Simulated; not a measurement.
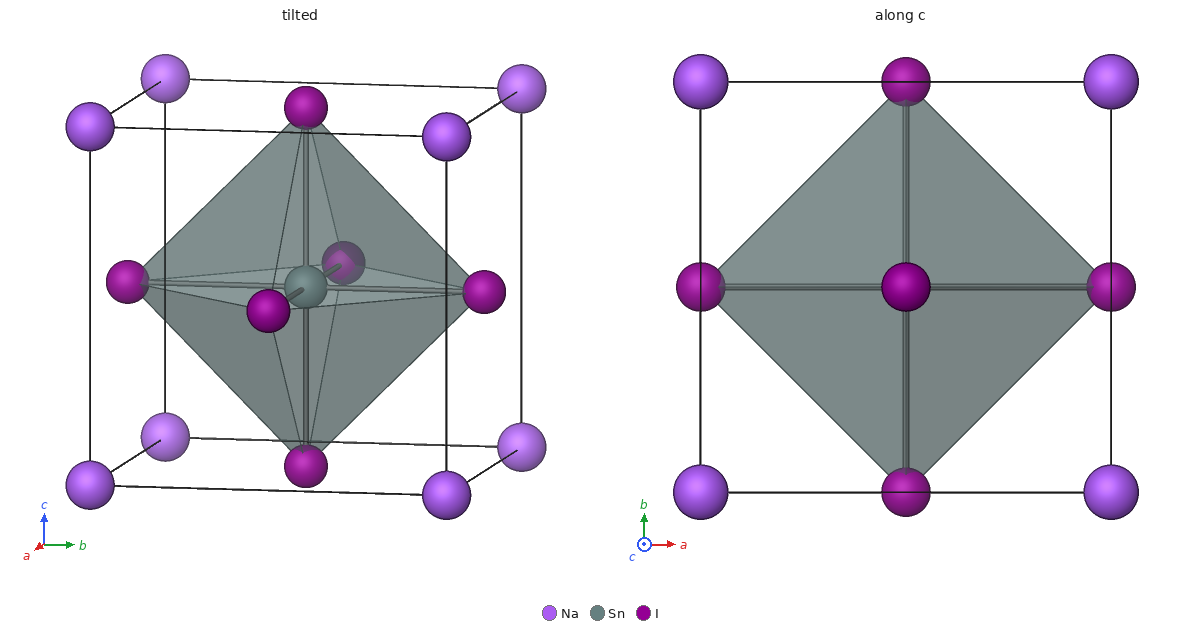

Figure: polyhedral view slightly off an axis and along the c axis. The lines enclose the unit cell; boundary atoms appear with their images.

NaSnI3, a = 6.233 Å, b = 6.233 Å, c = 6.188 Å, α = 90.00°, β = 90.00°, γ = 90.00°. Strictly the space group is P4/mmm (No. 123, within 0.01 Å). It is a distorted form of a primitive cubic structure, space group Pm-3m (No. 221) within 0.25 Å: cubic perovskite. Provenance: a structure type filled with these elements by a generator (whether the compound takes this form wasn't checked). The cell was then strained or its atoms displaced on purpose. An electronic-structure calculation with the program was run on it.

This one geometry was computed with an electronic-structure code (DFT, plane waves, PAW) at three levels of theory: PBE, r2SCAN and HSE06. It was relaxed with r2SCAN and then strained.

Question: How does the band gap change with the level of theory?

Answer: PBE: a gap of 0.32 eV, direct; r2SCAN: a gap of 0.44 eV, direct; HSE06: a gap of 0.78 eV, direct.

Question: Collect the results in a table.

Answer:
| level | cutoff (eV) | k-mesh of the run's cell | gap (eV) | pressure (GPa) |
| --- | --- | --- | --- | --- |
| PBE | 420 | 4×4×4 | 0.32 | 0.2 |
| r2SCAN | 500 | 4×4×4 | 0.44 | -0.1 |
| HSE06 | 420 | 2×2×2 | 0.78 | 1.3 |

Gaps are taken on the k-mesh, the band path or extra points of each run.

Wall time of the runs with 5 atoms in the input: PBE single point, 13 s; r2SCAN single point, 20 s; HSE06 single point, 2 min. They ran on 4 threads of Intel Xeon at 2.5 GHz (Skylake/Cascade Lake). Launch command: `dft run input.yaml --threads 4 --pin off --max-ram 4608MiB --backend cpu --events-out ev --progress --plain --runs-dir out`. Each time covers all that its run computed. The hosts were shared with other jobs. The program was a development build.
